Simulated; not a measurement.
Single-point calculation, with input and output: C4H7B

- system: C4H7B, SMILES C#CB(C)C
- method: BHLYP/cc-pVDZ, RKS

The geometry comes from this level: PBE0-D4/def2-TZVP.

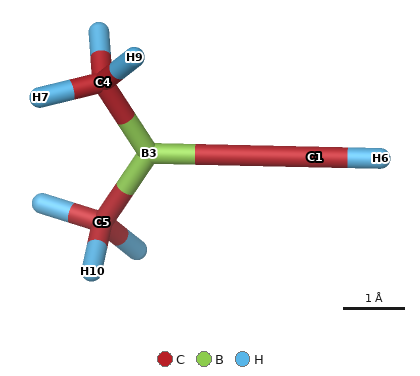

Figure 1. The structure as given in the input (stick view, seen at a tilt; atoms are numbered from 1 in the order of the input). Bond lengths as drawn: B–C 1.53 to 1.56 Å, C–C 1.21 Å and C–H 1.07 to 1.10 Å.

Results in brief

```csv
quantity,value
outcome,converged
total energy,−181.334167 hartree
basis functions,105
SCF solution under orbital rotations,stable
HOMO,−8.71 eV
LUMO,−0.15 eV
hardware,"1 thread of Arm Neoverse V2, 24 GiB of memory available, shared host"
wall time,12 s
peak memory,0.37 GiB
```

Input file
```yaml
crystal:
  periodic: [false, false, false]
  atoms:
    - symbol: C
      position_ang: [-0.661600, 2.532300, 0.484500]
    - symbol: C
      position_ang: [-0.357900, 1.383300, 0.266900]
    - symbol: B
      position_ang: [0.024200, -0.067500, -0.009200]
    - symbol: C
      position_ang: [-0.665800, -1.205600, 0.811900]
    - symbol: C
      position_ang: [1.094600, -0.379000, -1.106000]
    - symbol: H
      position_ang: [-0.929800, 3.545600, 0.676300]
    - symbol: H
      position_ang: [-0.078400, -2.125800, 0.854900]
    - symbol: H
      position_ang: [-1.592200, -1.454800, 0.272500]
    - symbol: H
      position_ang: [-0.970700, -0.909700, 1.817200]
    - symbol: H
      position_ang: [2.071000, -0.357100, -0.598500]
    - symbol: H
      position_ang: [1.148800, 0.363300, -1.904000]
    - symbol: H
      position_ang: [0.995000, -1.380100, -1.532400]
basis:
  gaussian:
    orbitals: cc-pVDZ
hamiltonian:
  xc: {name: BHLYP}
accuracy: high
output:
  orbitals: {seedname: orbitals}
```

Launched with:
```bash
dft run molecule.yaml --threads 1 --pin off --max-ram 2610MiB --events-out events.jsonl --progress --plain --runs-dir runs
```

What the program printed
```
Functional definition: BHLYP
  name "BHLYP"
  parameter a = 0.5
  exchange = (1 - a)*b88_x + a*exact_x
  correlation = lyp_c
2485 factors; integrals over basis functions are off by at most 3.4e-9 eV
mean field evaluation 1: about -4927.8129 eV, gradient 4.9e1 eV
mean field evaluation 2: about -4930.3548 eV, gradient 3.7e1 eV
mean field evaluation 4: about -4933.8203 eV, gradient 2.4e0 eV
mean field evaluation 8: about -4934.3538 eV, gradient 2.0e-1 eV
mean field evaluation 16: about -4934.3540 eV, gradient 6.1e-5 eV
mean field -4934.35402892 eV, -181.3341659376 hartree, gradient 4.7e-8 eV, S^2 0.000000; 0 other end points of the search recorded, 0 dependent functions left out
reference -4934.35405958 eV, -181.3341670644 hartree; 18, 18 occupied and 87, 87 virtual orbitals, 2485 factors
Total energy: -4934.35405958 eV, -181.3341670644 hartree
```

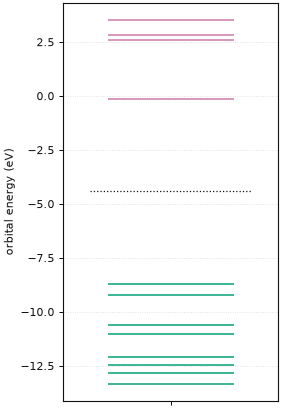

Figure 2. Orbital energies near the frontier; the dotted line parts filled from empty levels, and levels within 0.02 eV of each other stand side by side. Highest filled −8.71 eV, lowest empty −0.15 eV, 8.56 eV apart.
